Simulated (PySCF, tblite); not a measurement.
# C5H9BO2S: geometry, infrared bands and NMR shifts

Aim: predict the infrared bands and NMR shifts of C5H9BO2S (`C=C(B(C)SC)C(=O)O`).

Programs: tblite 0.8.0 and PySCF 2.14.0, with density-fitted response routines of our own. Each step states its level of theory. These are calculated values for one molecule in the gas phase, unless marked as measured. Atoms are numbered from 0 throughout.

### Step 1. The molecule as given

18 atoms, charge 0, multiplicity 1; geometry from: force field or distance geometry start.

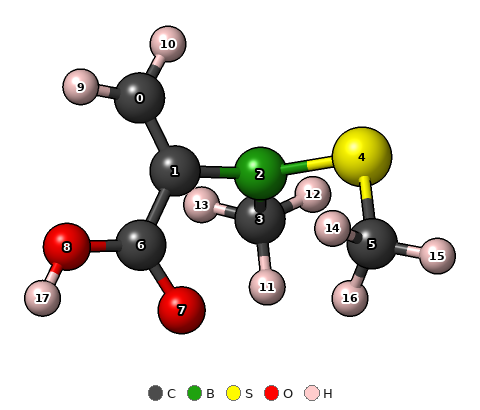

As it starts; carbon dark grey, boron green, sulfur yellow, oxygen red, hydrogen pink, atoms numbered; sticks join atoms by distance.

### Step 2. Relaxing the molecule with GFN2-xTB

What the job is given:

```
{"job": {"kind": "relax", "xc": "GFN2-xTB", "basis": "xTB"}, "charge": 0, "multiplicity": 1}
C     -1.935400     0.007400     1.300400
C     -1.036800    -0.062600     0.337100
B      0.185900     0.930300     0.452300
C      0.229100     2.107500    -0.625600
S      1.759100     0.513900     1.378500
C      2.496600    -0.879000     0.446000
C     -1.116100    -1.016200    -0.756100
O     -0.182400    -0.991100    -1.592700
O     -2.148900    -1.932000    -0.901300
H     -2.826000    -0.619200     1.353700
H     -1.828300     0.744500     2.099200
H      0.695800     1.759900    -1.577600
H      0.840900     2.922500    -0.189500
H     -0.799800     2.459200    -0.806100
H      1.921300    -1.766400     0.743700
H      3.587100    -0.958000     0.613700
H      2.360600    -0.623300    -0.624900
H     -2.211500    -2.591000    -1.662600
```

Run with:

```console
OMP_NUM_THREADS=1 python probes_run.py task.json out
```

One launch serves the whole session: the jobs run in the order shown.

What it wrote:

```text
step      E/eV     max force
  0    -757.69908    4.082
  1    -757.94958    3.799
  2    -758.15691    1.112
  3    -758.29083    0.933
  4    -758.37346    0.938
  5    -758.40222    0.663
  6    -758.42386    0.459
  7    -758.44262    0.466
  8    -758.45797    0.367
  9    -758.46707    0.266
 10    -758.47271    0.242
 11    -758.47830    0.206
 12    -758.48600    0.282
 13    -758.49561    0.288
 14    -758.50614    0.302
 15    -758.51743    0.301
 16    -758.52997    0.368
 17    -758.54567    0.458
 18    -758.56532    0.411
 19    -758.58218    0.318
 20    -758.59433    0.289
 21    -758.60742    0.290
 22    -758.62266    0.324
 23    -758.63890    0.380
 24    -758.65663    0.323
 25    -758.67509    0.349
 26    -758.69554    0.541
 27    -758.72114    0.532
 28    -758.76775    0.577
 29    -758.80687    0.500
 30    -758.84977    0.604
 31    -758.87727    0.610
 32    -758.91102    0.517
 33    -758.93858    0.360
 34    -758.96277    0.337
 35    -758.97525    0.240
 36    -758.98885    0.262
 37    -758.99733    0.242
 38    -759.00300    0.204
 39    -759.00704    0.151
 40    -759.00938    0.097
 41    -759.01079    0.098
 42    -759.01184    0.077
 43    -759.01301    0.061
 44    -759.01364    0.061
 45    -759.01425    0.073
 46    -759.01501    0.085
 47    -759.01607    0.073
 48    -759.01725    0.076
 49    -759.01835    0.061
 50    -759.01928    0.063
 51    -759.02006    0.068
 52    -759.02064    0.060
 53    -759.02103    0.049
 54    -759.02132    0.036
 55    -759.02156    0.037
 56    -759.02179    0.036
 57    -759.02204    0.037
 58    -759.02234    0.039
 59    -759.02274    0.047
 60    -759.02320    0.063
 61    -759.02368    0.074
 62    -759.02418    0.073
 63    -759.02472    0.056
 64    -759.02520    0.042
 65    -759.02551    0.040
 66    -759.02573    0.035
 67    -759.02593    0.037
 68    -759.02615    0.037
 69    -759.02637    0.037
 70    -759.02657    0.037
 71    -759.02678    0.036
 72    -759.02703    0.040
 73    -759.02735    0.056
 74    -759.02766    0.065
 75    -759.02797    0.053
 76    -759.02825    0.041
 77    -759.02850    0.037
 78    -759.02874    0.055
 79    -759.02902    0.068
 80    -759.02942    0.064
 81    -759.03006    0.070
 82    -759.03096    0.081
 83    -759.03205    0.104
 84    -759.03305    0.124
 85    -759.03440    0.081
 86    -759.03535    0.063
 87    -759.03617    0.067
 88    -759.03665    0.075
 89    -759.03715    0.056
 90    -759.03747    0.111
 91    -759.03803    0.056
 92    -759.03836    0.053
 93    -759.03867    0.033
 94    -759.03885    0.031
 95    -759.03915    0.037
 96    -759.03941    0.033
 97    -759.03950    0.017
 98    -759.03955    0.018
 99    -759.03959    0.019
100    -759.03965    0.024
101    -759.03973    0.020
102    -759.03981    0.017
103    -759.03988    0.019
104    -759.03996    0.025
105    -759.04005    0.022
106    -759.04015    0.020
107    -759.04023    0.023
108    -759.04028    0.017
109    -759.04032    0.018
110    -759.04038    0.018
111    -759.04047    0.019
112    -759.04058    0.025
113    -759.04070    0.020
114    -759.04080    0.020
115    -759.04089    0.018
116    -759.04099    0.021
117    -759.04105    0.016
118    -759.04109    0.012
119    -759.04112    0.014
120    -759.04118    0.016
121    -759.04125    0.016
122    -759.04131    0.014
123    -759.04136    0.016
124    -759.04141    0.017
125    -759.04147    0.019
126    -759.04152    0.016
127    -759.04155    0.012
128    -759.04158    0.012
129    -759.04160    0.013
130    -759.04166    0.016
131    -759.04175    0.016
132    -759.04181    0.019
133    -759.04188    0.019
134    -759.04195    0.019
135    -759.04205    0.026
136    -759.04215    0.016
137    -759.04220    0.022
138    -759.04223    0.011
139    -759.04224    0.008
```

Hardware: 1 thread of Arm Neoverse V1, shared host.

Step by step: (not every step is listed)

| step | energy from step 0 (eV) | largest force (eV/Å) |
| --- | --- | --- |
| 0 | 0.0000 | 4.0825 |
| 1 | -0.2505 | 3.7990 |
| 2 | -0.4578 | 1.1124 |
| 3 | -0.5918 | 0.9333 |
| 4 | -0.6744 | 0.9379 |
| 5 | -0.7031 | 0.6627 |
| 6 | -0.7248 | 0.4589 |
| 7 | -0.7435 | 0.4661 |
| 8 | -0.7589 | 0.3668 |
| 20 | -0.8953 | 0.2887 |
| 32 | -1.2119 | 0.5167 |
| 44 | -1.3146 | 0.0611 |
| 56 | -1.3227 | 0.0364 |
| 68 | -1.3271 | 0.0367 |
| 80 | -1.3303 | 0.0642 |
| 92 | -1.3393 | 0.0526 |
| 104 | -1.3409 | 0.0245 |
| 116 | -1.3419 | 0.0206 |
| 128 | -1.3425 | 0.0123 |
| 134 | -1.3429 | 0.0194 |
| 135 | -1.3430 | 0.0265 |
| 136 | -1.3431 | 0.0163 |
| 137 | -1.3431 | 0.0221 |
| 138 | -1.3432 | 0.0112 |
| 139 | -1.3432 | 0.0082 |

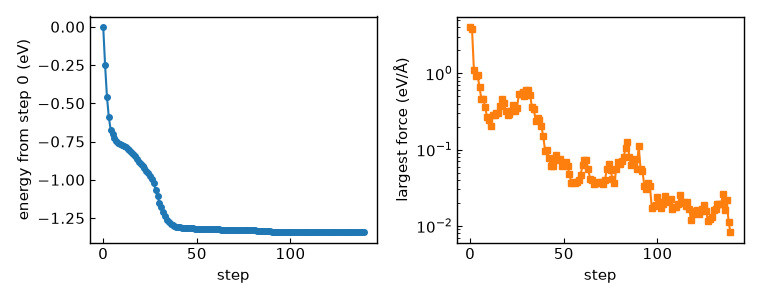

Energy and force, step by step.

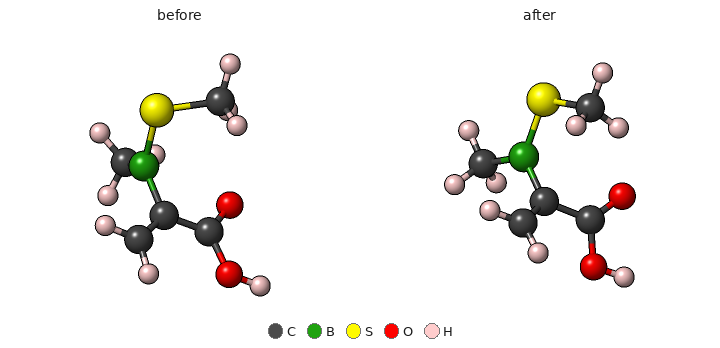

The geometry before (left) and after (right).

Distances of close pairs at the start and the end, largest changes first:

| bond | before (Å) | after (Å) | change (Å) |
| --- | --- | --- | --- |
| B2–S4 | 1.872 | 1.764 | -0.108 |
| C6–O8 | 1.388 | 1.341 | -0.047 |
| C6–O7 | 1.254 | 1.208 | -0.046 |
| O8–H17 | 1.009 | 0.970 | -0.039 |
| C1–C6 | 1.453 | 1.485 | +0.032 |
| C3–H11 | 1.116 | 1.090 | -0.026 |
| C5–H16 | 1.109 | 1.085 | -0.025 |
| C5–H15 | 1.106 | 1.085 | -0.021 |

The next job starts from the end point, and lists it.

### Step 3. Vibrational analysis with GFN2-xTB

What the job is given:

```
{"job": {"kind": "ir", "xc": "GFN2-xTB", "basis": "xTB"}, "charge": 0, "multiplicity": 1}
C     -1.502451    -0.198760     1.170123
C     -0.694781    -0.115691     0.113055
B      0.409624     0.996801    -0.062280
C     -0.023932     2.443486    -0.528497
S      2.109286     0.685157     0.293088
C      2.173694    -1.079161     0.761894
C     -0.825241    -1.133764    -0.959485
O      0.088449    -1.571419    -1.617580
O     -2.089919    -1.534441    -1.153244
H     -2.237287    -0.980721     1.271099
H     -1.433611     0.507419     1.981191
H     -0.400838     2.417142    -1.550851
H      0.790214     3.163135    -0.498425
H     -0.839287     2.829664     0.081491
H      1.527660    -1.249632     1.617165
H      3.204310    -1.299566     1.018325
H      1.859041    -1.677796    -0.086185
H     -2.123689    -2.195535    -1.862541
```

What it wrote:

```text
mode    cm-1     km/mol
  1      34.3      1.65
  2      50.2      0.22
  3      78.3      2.95
  4     100.8      0.21
  5     122.3      0.62
  6     133.0      3.20
  7     159.8      0.84
  8     188.6      2.36
  9     246.0      1.97
 10     289.0      0.66
 11     318.8      2.37
 12     410.0     16.06
 13     476.6     11.75
 14     579.5     22.91
 15     585.9     12.92
 16     626.9     76.43
 17     664.6     99.36
 18     725.9      8.74
 19     776.1     34.58
 20     797.6      2.01
 21     841.2     65.94
 22     890.0      8.54
 23     922.7     15.72
 24     947.7      2.60
 25     964.6     17.38
 26    1035.9    188.50
 27    1052.4     76.04
 28    1117.2    234.28
 29    1168.1     27.79
 30    1257.6    229.25
 31    1313.9      0.99
 32    1387.1     24.32
 33    1406.6      7.33
 34    1445.2      5.62
 35    1453.0     11.75
 36    1480.4      3.02
 37    1484.1      2.38
 38    1646.8      7.99
 39    1749.4    400.29
 40    3001.7     16.83
 41    3020.6     14.84
 42    3039.2      5.94
 43    3045.0     20.11
 44    3057.6      4.22
 45    3065.4      1.98
 46    3093.2     12.51
 47    3118.6     25.28
 48    3444.7     31.43
```

Hardware: 1 thread of Arm Neoverse V1, shared host.

Which atoms move in the most intense modes:

| cm⁻¹ | km/mol | atoms |
| --- | --- | --- |
| 627 | 76.4 | H17 42 %, C1 14 % |
| 665 | 99.4 | H17 27 %, H10 17 %, H9 16 %, C6 12 % |
| 841 | 65.9 | H11 35 %, H13 21 %, B2 17 %, C3 17 % |
| 1036 | 188.5 | B2 47 % |
| 1052 | 76.0 | B2 48 %, C3 15 % |
| 1117 | 234.3 | O8 34 %, H17 22 %, C6 18 %, B2 12 % |
| 1258 | 229.2 | C6 45 %, C1 25 %, H17 15 % |
| 1749 | 400.3 | C6 63 %, O7 35 % |

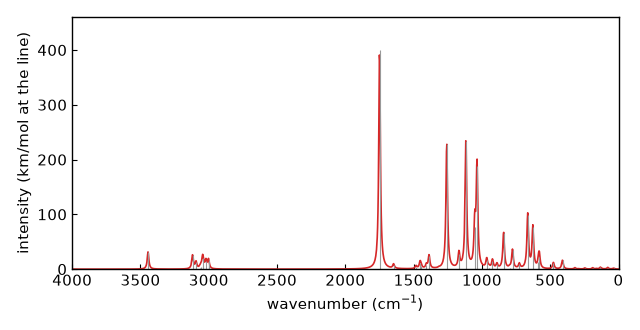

The infrared spectrum from these modes, unscaled. Lines are broadened to a width of 14 cm⁻¹ (Lorentzian).

### Step 4. Shielding tensors: PBE0/pcSseg-1

Same as in step 3 but for these lines:

```diff
@@ -1,2 +1,2 @@
-{"job": {"kind": "ir", "xc": "GFN2-xTB", "basis": "xTB"}, "charge": 0, "multiplicity": 1}
+{"job": {"kind": "nmr", "xc": "PBE0", "basis": "pcSseg-1"}, "charge": 0, "multiplicity": 1}
 C     -1.502451    -0.198760     1.170123
```

With the program's defaults for keys left out, this is: GIAO PBE0/pcSseg-1 NMR shielding, non-relativistic, gas phase.

What it wrote:

```text
coarse grid: 15896 points
cycle   1  E = -768.6032640432  dE =  1.266e+00  |g| = 9.475e-01  |ddm| = 3.850e+00
cycle   2  E = -768.2992426587  dE =  3.040e-01  |g| = 1.599e+00  |ddm| = 1.855e+00
cycle   3  E = -768.7579982800  dE = -4.588e-01  |g| = 3.212e-01  |ddm| = 1.351e+00
cycle   4  E = -768.7773674263  dE = -1.937e-02  |g| = 7.507e-02  |ddm| = 2.665e-01
cycle   5  E = -768.7782057695  dE = -8.383e-04  |g| = 2.632e-02  |ddm| = 6.083e-02
cycle   6  E = -768.7783530300  dE = -1.473e-04  |g| = 5.875e-03  |ddm| = 2.441e-02
cycle   7  E = -768.7783593530  dE = -6.323e-06  |g| = 2.898e-03  |ddm| = 7.004e-03
final grid: 149760 points
cycle   8  E = -768.8518527296  dE = -2.062e-05  |g| = 1.531e-02  |ddm| = 3.213e-02
cycle   9  E = -768.8517617946  dE =  9.094e-05  |g| = 2.568e-02  |ddm| = 3.290e-02
cycle  10  E = -768.8519022384  dE = -1.404e-04  |g| = 3.208e-03  |ddm| = 2.158e-02
cycle  11  E = -768.8519042599  dE = -2.021e-06  |g| = 4.627e-04  |ddm| = 2.285e-03
cycle  12  E = -768.8519042943  dE = -3.440e-08  |g| = 2.018e-04  |ddm| = 4.741e-04
cycle  13  E = -768.8519043025  dE = -8.159e-09  |g| = 6.579e-05  |ddm| = 2.064e-04
cycle  14  E = -768.8519043036  dE = -1.104e-09  |g| = 1.759e-05  |ddm| = 7.736e-05
cycle  15  E = -768.8519043036  dE = -7.208e-11  |g| = 3.903e-06  |ddm| = 1.619e-05
converged SCF energy = -768.8519043036

GIAO shielding tensors (ppm)
atom      isotropic    diamagn.    paramagn.     s11        s22        s33       span
  0 C       51.057     253.880    -202.824    -63.839     48.014    168.995    232.834
  1 C       29.924     261.675    -231.751    -81.461     33.034    138.197    219.658
  2 B       29.178     191.448    -162.270    -34.090      9.418    112.206    146.296
  3 C      173.161     250.543     -77.382    153.314    178.911    187.258     33.945
  4 S      429.839    1059.121    -629.282    184.628    525.935    578.955    394.327
  5 C      167.991     252.693     -84.702    153.959    159.630    190.383     36.424
  6 C       13.121     251.526    -238.405    -87.461     48.438     78.386    165.847
  7 O      -97.893     404.066    -501.959   -333.038   -224.955    264.314    597.352
  8 O      126.658     391.289    -264.631    -14.352    144.789    249.535    263.888
  9 H       25.050      30.894      -5.844     21.563     24.721     28.864      7.301
 10 H       26.008      31.863      -5.855     22.201     25.581     30.241      8.040
 11 H       30.670      29.682       0.988     27.167     28.565     36.279      9.111
 12 H       30.574      29.307       1.268     26.256     29.912     35.555      9.299
 13 H       30.866      30.007       0.859     27.034     29.137     36.426      9.392
 14 H       29.462      32.161      -2.699     25.041     28.352     34.993      9.952
 15 H       29.818      29.328       0.490     24.391     27.222     37.842     13.451
 16 H       28.400      31.981      -3.581     22.735     27.878     34.587     11.852
 17 H       25.661      30.246      -4.586     20.423     22.892     33.666     13.244
```

Run time: 57 s. Hardware: 1 thread of Arm Neoverse V1, shared host; peak memory 0.9 GiB.

The references, computed at this level on geometries of the same kind, shield at (ppm): ¹H TMS 31.72, ¹³C TMS 186.9, ¹⁷O H2O 336.1, ¹¹B BF3·OEt2 100.1, ³³S CS2 504. Their shielding less the atom's gives the shift. The references are single molecules in the gas phase, so shifts against H2O, NH3, PH3, H3PO4 or CFCl3 are not on the usual liquid scales and can be off by tens of ppm. Atoms listed in one row are averaged.

| atoms | environment | σ (ppm) | δ (ppm) | δ scaled to CDCl3 |
| --- | --- | --- | --- | --- |
| C6 | carboxylic acid carbon | 13.1 | 173.8 | 167.7 |
| C1 | α carbon of a C=C–C=O unit | 29.9 | 157.0 | 151.3 |
| C0 | β carbon of a C=C–C=O unit | 51.1 | 135.9 | 130.7 |
| C5 | methyl carbon bonded to S | 168.0 | 18.9 | 12.2 |
| C3 | methyl carbon bonded to B | 173.2 | 13.8 | 11.5 |
| H9 | hydrogen on a β carbon of a C=C–C=O unit | 25.05 | 6.67 | 6.39 |
| H17 | hydrogen on an acid hydroxyl oxygen | 25.66 | 6.06 | – |
| H10 | hydrogen on a β carbon of a C=C–C=O unit | 26.01 | 5.71 | 5.49 |
| H14, H15, H16 | hydrogen on a methyl carbon bonded to S | 29.23 | 2.49 | 2.45 |
| H11, H12, H13 | hydrogen on a methyl carbon bonded to B | 30.70 | 1.01 | 1.06 |
| B2 | boron bonded to 2 C, S | 29.2 | 70.9 | – |
| S4 | sulfur bonded to C, B | 430 | 74 | – |
| O7 | carbonyl oxygen | -97.9 | 434.0 | – |
| O8 | acid hydroxyl oxygen | 126.7 | 209.4 | – |

The scaled column applies a straight-line fit of computed shieldings to shifts measured in CDCl3, with any fitted terms for Cl, Br or S neighbours (root-mean-square error 0.16 ppm for H, 1.9 ppm for C).

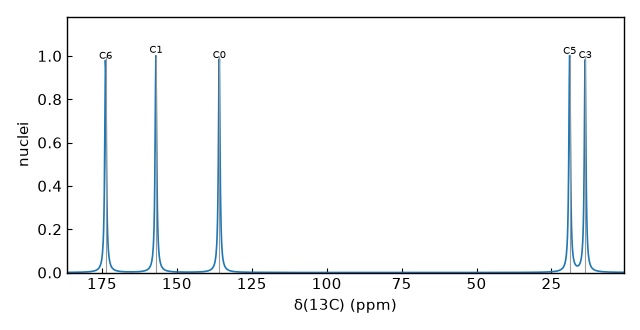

¹³C lines at the computed shifts, without couplings. Lines are broadened to a width of 0.64 ppm (Lorentzian).

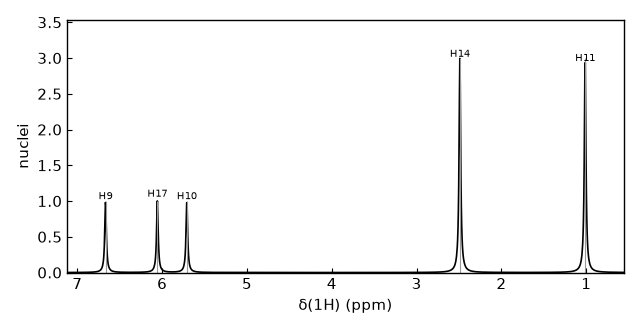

¹H lines at the computed shifts, without couplings. Lines are broadened to a width of 0.02 ppm (Lorentzian).

The run also stored atomic charges by several schemes (e):

| atoms | Mulliken | IAO | Hirshfeld | ESP fit |
| --- | --- | --- | --- | --- |
| C0 | -0.05 | -0.26 | -0.07 | -0.42 |
| C1 | -0.51 | -0.16 | -0.07 | -0.04 |
| B2 | 0.49 | 0.09 | 0.13 | 0.49 |
| C3 | -0.49 | -0.56 | -0.20 | -0.86 |
| S4 | -0.15 | 0.15 | 0.00 | -0.25 |
| C5 | -0.38 | -0.51 | -0.12 | -0.22 |
| C6 | 0.51 | 0.53 | 0.21 | 0.64 |
| O7 | -0.42 | -0.47 | -0.26 | -0.53 |
| O8 | -0.36 | -0.48 | -0.17 | -0.59 |

ESP fit charges:

C0 -0.42; C1 -0.04; B2 0.49; C3 -0.86; S4 -0.25; C5 -0.22; C6 0.64; O7 -0.53; O8 -0.59; H9 0.19; H10 0.18; H11 0.22; H12 0.22; H13 0.20; H14 0.07; H15 0.15; H16 0.11; H17 0.44

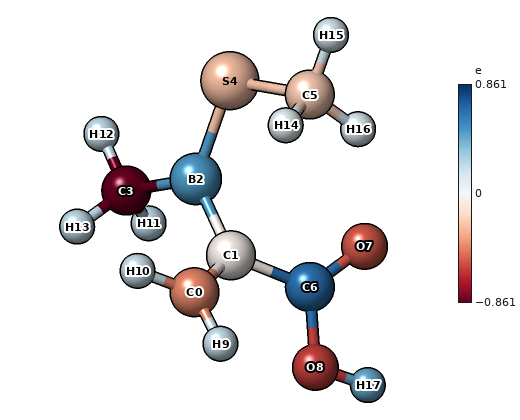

ESP fit charges, as colours on the atoms.

Mayer bond orders: C0–C1 1.96, C1–B2 0.84, B2–C3 1.06, B2–S4 1.31, S4–C5 1.00, C1–C6 0.98, C6–O7 1.90, C6–O8 1.16.

The fields below are evaluated on a grid from the run's orbitals.

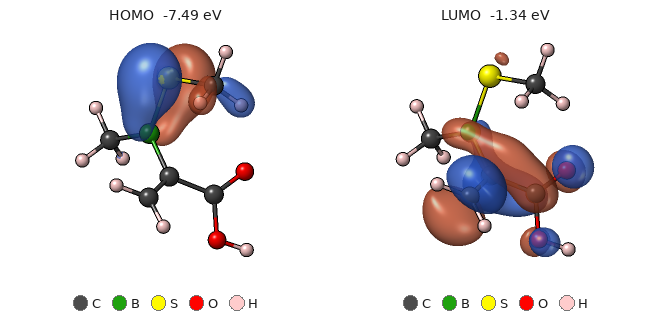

PBE0/pcSseg-1 orbitals near the gap, drawn at the value that encloses 70 % of each; the two colours are the two signs.

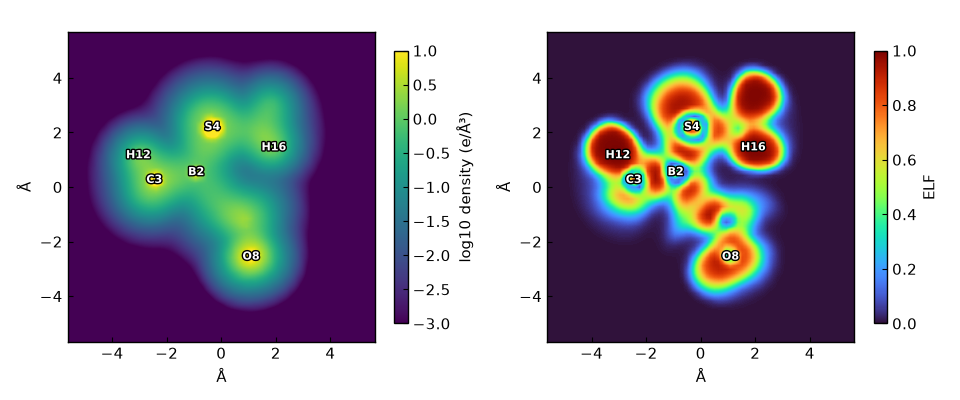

Density (left) and ELF (right) in a plane through or near 6 of the atoms.

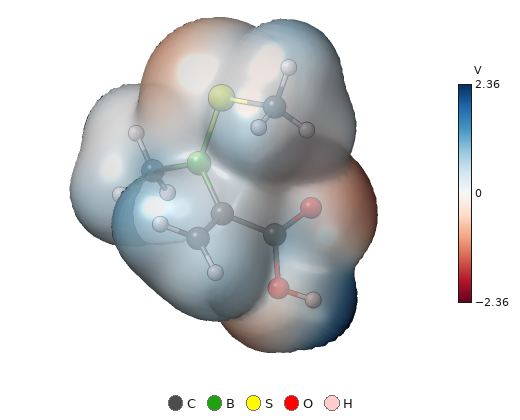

The potential that a unit positive charge feels on the 0.002 e/bohr³ surface, from -1.45 V near O7 to 2.36 V near H17.

### Step 5. Results

```
                                                              quantity                                value
                             strongest single infrared mode (GFN2-xTB)                1749 cm⁻¹, 400 km/mol
                                          zero-point energy (GFN2-xTB)                        84.1 kcal/mol
                                ¹³C shifts against TMS (PBE0/pcSseg-1)  173.8, 157.0, 135.9, 18.9, 13.8 ppm
¹H shifts against TMS (PBE0/pcSseg-1, means over atoms taken as alike)     6.67, 6.06, 5.71, 2.49, 1.01 ppm
                           ¹¹B shifts against BF3·OEt2 (PBE0/pcSseg-1)                             70.9 ppm
                                ³³S shifts against CS2 (PBE0/pcSseg-1)                               74 ppm
                                ¹⁷O shifts against H2O (PBE0/pcSseg-1)                     434.0, 209.4 ppm
                                 surface potential, least and greatest                   -1.45 V and 2.36 V
```

What this shows: The optimisation took 139 steps and gained 1.343 eV; among the close pairs (by a distance rule), B2–S4 changed most, from 1.872 to 1.764 Å. All 48 modes are real, so the xTB geometry is a minimum. The strongest single mode, at 1749 cm⁻¹, moves mainly C6 and O7. Unscaled tight-binding wavenumbers are off by several per cent, some by more. Its intensities can rank the bands wrongly. The most deshielded carbon is C6 (carboxylic acid carbon), at 173.8 ppm: it is a carbonyl in resonance with an O or N lone pair, the region of acids, esters and amides. At PBE0/pcSseg-1: Shielding is most anisotropic at O7 (span 597 ppm, paramagnetic term -502 ppm). At PBE0/pcSseg-1, counted by nearest atom on the grid, the HOMO lies on S4 69 %; B2 13 %, the LUMO on C0 25 %; C1, C6 about 17 % each.
